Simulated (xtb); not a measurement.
**One shape, several levels: triplet C5H8**

Aim: a comparison of 3 runs (GFN2-xTB, GFN0-xTB, GFN1-xTB) of triplet C5H8. 

Program for the calculation: xtb 6.7.1.

6 further runs of the same task are left out: 6 set aside as unsound or not needed.

## 1. The molecule

The species is C5H8 (13 atoms), meant as a triplet with charge 0. As SMILES of the parent species, `CC1=C(C)C1`. Geometry: relaxed at GFN2-xTB. That shape belongs to the parent species and isn't relaxed for this state.

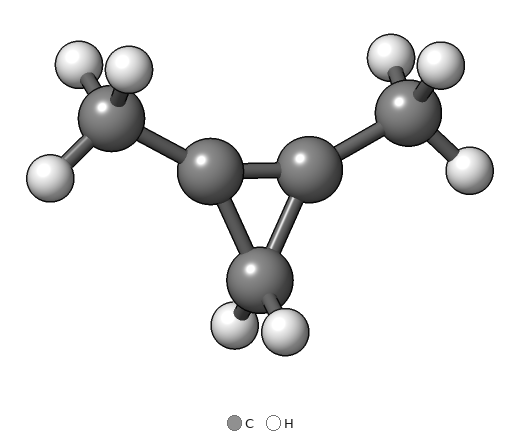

The structure, seen from a chosen angle (carbon grey, hydrogen white).

## 2. Energy and forces at GFN2-xTB (run 1)

coord

```
$coord angs
    -1.7393900     1.0654600    -0.0293000  C
    -0.4411200     0.4277500     0.2341600  C
     0.5313400    -0.3797500    -0.0734000  C
     1.1838000    -1.3611700    -0.9523500  C
     0.6920500     0.3686300     1.2231200  C
    -1.9928300     1.7614700     0.7678500  H
    -1.7094700     1.6084100    -0.9748200  H
    -2.5238900     0.3108700    -0.1000400  H
     1.3705600    -0.9247200    -1.9344600  H
     0.5420000    -2.2325500    -1.0886200  H
     2.1311800    -1.6858500    -0.5268000  H
     0.5588800    -0.1516000     2.1676900  H
     1.3969000     1.1930600     1.2869800  H
$end
```

Run with:

```sh
xtb coord --gfn 2 --grad --json -u 2 > out.txt
```

What it wrote:

```text
* xtb version 6.7.1
[...]
          :  # basis functions                  28          :
[...]
          :  # electrons                        28          :
[...]
          :  Hamiltonian                  GFN2-xTB          :
[...]
          :  net charge                          0          :
          :  unpaired electrons                  2          :
[...]
   *** convergence criteria satisfied after 9 iterations ***
[...]
         ::                     SUMMARY                     ::
         :::::::::::::::::::::::::::::::::::::::::::::::::::::
         :: total energy             -14.513512186708 Eh    ::
         :: gradient norm              0.311044176601 Eh/a0 ::
         :: HOMO-LUMO gap              4.069214023065 eV    ::
         ::.................................................::
         :: SCC energy               -14.780451076592 Eh    ::
         :: -> isotropic ES            0.004774655255 Eh    ::
         :: -> anisotropic ES          0.004207698392 Eh    ::
         :: -> anisotropic XC          0.008352645311 Eh    ::
         :: -> dispersion             -0.006152190588 Eh    ::
         :: repulsion energy           0.266938889884 Eh    ::
         :: add. restraining           0.000000000000 Eh    ::
         :: total charge               0.000000000000 e     ::
         :::::::::::::::::::::::::::::::::::::::::::::::::::::
[...]
        15        1.0000           -0.1661028              -4.5199 (HOMO)
        16                         -0.0165620              -0.4507 (LUMO)
[...]
     #   Z          covCN         q      C6AA      α(0)
     1   6          3.752    -0.094    22.360     6.743
     2   6          2.936    -0.046    29.138     8.853
     3   6          2.936    -0.046    29.140     8.853
     4   6          3.752    -0.094    22.359     6.743
     5   6          3.803    -0.094    22.287     6.721
     6   1          0.925     0.041     2.439     2.442
     7   1          0.924     0.047     2.359     2.402
     8   1          0.924     0.047     2.357     2.401
     9   1          0.924     0.047     2.358     2.401
    10   1          0.924     0.047     2.358     2.402
    11   1          0.925     0.041     2.439     2.442
    12   1          0.925     0.052     2.291     2.367
    13   1          0.925     0.052     2.291     2.367
[...]
     #   Z sym  total        # sym  WBO       # sym  WBO       # sym  WBO
 ---------------------------------------------------------------------------
     1   6      3.998 --     2      1.082     6      0.982     7      0.943
                             8      0.942
     2   6      3.280 --     1      1.082     3      1.043     5      0.990
     3   6      3.280 --     4      1.082     2      1.043     5      0.989
     4   6      3.998 --     3      1.082    11      0.982    10      0.942
                             9      0.942
     5   6      3.889 --     2      0.990     3      0.989    12      0.912
                            13      0.912
     6   1      0.998 --     1      0.982
     7   1      0.996 --     1      0.943
     8   1      0.996 --     1      0.942
     9   1      0.996 --     4      0.942
    10   1      0.996 --     4      0.942
[...]
molecular dipole:
                 x           y           z       tot (Debye)
 q only:       -0.034      -0.018      -0.059
   full:       -0.004      -0.002      -0.008       0.025
molecular quadrupole (traceless):
[...]
          | TOTAL ENERGY              -14.513512186708 Eh   |
          | GRADIENT NORM               0.311044176601 Eh/α |
          | HOMO-LUMO GAP               4.069214023065 eV   |
           -------------------------------------------------
[...]
```

Standard error:

```text
normal termination of xtb
```

Wall time 0.034 s (1 thread of Arm Neoverse N1, shared host).

## 3. Energy and gradient at GFN0-xTB (run 2)

coord is that of step 2.

Run with:

```sh
xtb --grad --json --gfn 0 --uhf 2 -- coord > out.txt 2> xtb.err
```

What it wrote (excerpt; [...] marks lines left out):

```text
* xtb version 6.7.1
[...]
          :  # basis functions                  36          :
[...]
          :  # electrons                        28          :
[...]
 Zeroth order Hamiltonian       ...        0 min,  0.000 sec ( 14.131%)
[...]
         ::                     SUMMARY                     ::
         :::::::::::::::::::::::::::::::::::::::::::::::::::::
         :: total energy             -14.746280085124 Eh    ::
         :: gradient norm              0.291981696925 Eh/a0 ::
         :: HOMO-LUMO gap              2.412031771126 eV    ::
         ::.................................................::
         :: H0 energy                -15.006495530958 Eh    ::
         :: repulsion energy           0.277249287351 Eh    ::
         :: electrostat energy        -0.013938801766 Eh    ::
         :: -> Gsolv                   0.000000000000 Eh    ::
         ::    -> Gsasa                0.000000000000 Eh    ::
         ::    -> Gshift               0.000000000000 Eh    ::
         :: dispersion energy         -0.003095039751 Eh    ::
         :: short-range corr.          0.000000000000 Eh    ::
         :: add. restraining           0.000000000000 Eh    ::
         :: total charge               0.000000000000 e     ::
         :::::::::::::::::::::::::::::::::::::::::::::::::::::
[...]
        15        1.0000           -0.2422001              -6.5906 (HOMO)
        16                         -0.1535596              -4.1786 (LUMO)
[...]
          | TOTAL ENERGY              -14.746280085124 Eh   |
          | GRADIENT NORM               0.291981696925 Eh/α |
          | HOMO-LUMO GAP               2.412031771126 eV   |
           -------------------------------------------------
[...]
```

Standard error:

```text
normal termination of xtb
```

Wall time 0.03 s (1 thread of Arm Neoverse N1, shared host).

## 4. Energy and gradient at GFN1-xTB (run 3)

mol.xyz

```xyz
13

C     -1.739390     1.065460    -0.029300
C     -0.441120     0.427750     0.234160
C      0.531340    -0.379750    -0.073400
C      1.183800    -1.361170    -0.952350
C      0.692050     0.368630     1.223120
H     -1.992830     1.761470     0.767850
H     -1.709470     1.608410    -0.974820
H     -2.523890     0.310870    -0.100040
H      1.370560    -0.924720    -1.934460
H      0.542000    -2.232550    -1.088620
H      2.131180    -1.685850    -0.526800
H      0.558880    -0.151600     2.167690
H      1.396900     1.193060     1.286980
```

Run with:

```sh
xtb mol.xyz --grad --uhf 2 --gfn 1 | tee out.txt
```

What it wrote:

```text
* xtb version 6.7.1
[...]
          :  # basis functions                  36          :
[...]
          :  # electrons                        28          :
[...]
          :  Hamiltonian                  GFN1-xTB          :
[...]
          :  net charge                          0          :
          :  unpaired electrons                  2          :
[...]
   *** convergence criteria satisfied after 8 iterations ***
[...]
         ::                     SUMMARY                     ::
         :::::::::::::::::::::::::::::::::::::::::::::::::::::
         :: total energy             -14.624840407642 Eh    ::
         :: gradient norm              0.305791328197 Eh/a0 ::
         :: HOMO-LUMO gap              2.064819163673 eV    ::
         ::.................................................::
         :: SCC energy               -14.878231172934 Eh    ::
         :: -> electrostatic           0.001217043929 Eh    ::
         :: repulsion energy           0.257260139475 Eh    ::
         :: dispersion energy         -0.003869374183 Eh    ::
         :: halogen bond corr.         0.000000000000 Eh    ::
         :: add. restraining           0.000000000000 Eh    ::
         :: total charge               0.000000000000 e     ::
         :::::::::::::::::::::::::::::::::::::::::::::::::::::
[...]
        15        1.0000           -0.2092676              -5.6945 (HOMO)
        16                         -0.1333869              -3.6296 (LUMO)
[...]
     #   Z sym  total        # sym  WBO       # sym  WBO       # sym  WBO
 ---------------------------------------------------------------------------
     1   6      3.998 --     2      1.071     6      0.983     7      0.949
                             8      0.949
     2   6      3.271 --     1      1.071     3      1.040     5      0.987
     3   6      3.271 --     4      1.071     2      1.040     5      0.987
     4   6      3.998 --     3      1.071    11      0.983    10      0.949
                             9      0.949
     5   6      3.903 --     2      0.987     3      0.987    12      0.921
                            13      0.921
     6   1      1.008 --     1      0.983
     7   1      1.013 --     1      0.949
     8   1      1.013 --     1      0.949
     9   1      1.013 --     4      0.949
    10   1      1.013 --     4      0.949
[...]
          | TOTAL ENERGY              -14.624840407642 Eh   |
          | GRADIENT NORM               0.305791328197 Eh/α |
          | HOMO-LUMO GAP               2.064819163673 eV   |
           -------------------------------------------------
[...]
```

Standard error:

```text
normal termination of xtb
```

It took 0.039 s on 1 thread of Arm Neoverse N1, shared host.

## 5. The series

```csv
run,level,energy (Eh),dipole moment (D),HOMO energy (eV),LUMO energy (eV),wall time
1,GFN2-xTB,-14.513512,0.03,-4.52,-0.45,0.034 s
2,GFN0-xTB,-14.746280,0.19,-6.59,-4.18,0.03 s
3,GFN1-xTB,-14.624840,0.01,-5.69,-3.63,0.039 s
```

## 6. Outcome

```
                          quantity          value
               run 3: total energy   -14.62484 Eh
              run 3: dipole moment         0.01 D
run 3: HOMO energy (partly filled)       -5.69 eV
                run 3: LUMO energy       -3.63 eV
          run 3: dispersion energy  -10.16 kJ/mol
   run 3: largest force on an atom    10.989 eV/Å
```

What this shows: The dipole moment (its size) runs from 0.01 D (GFN1-xTB) to 0.19 D (GFN0-xTB). Force-field and semi-empirical energies have zeros of their own, so their totals don't compare. All runs together took 0.1 s, the longest 0.039 s.
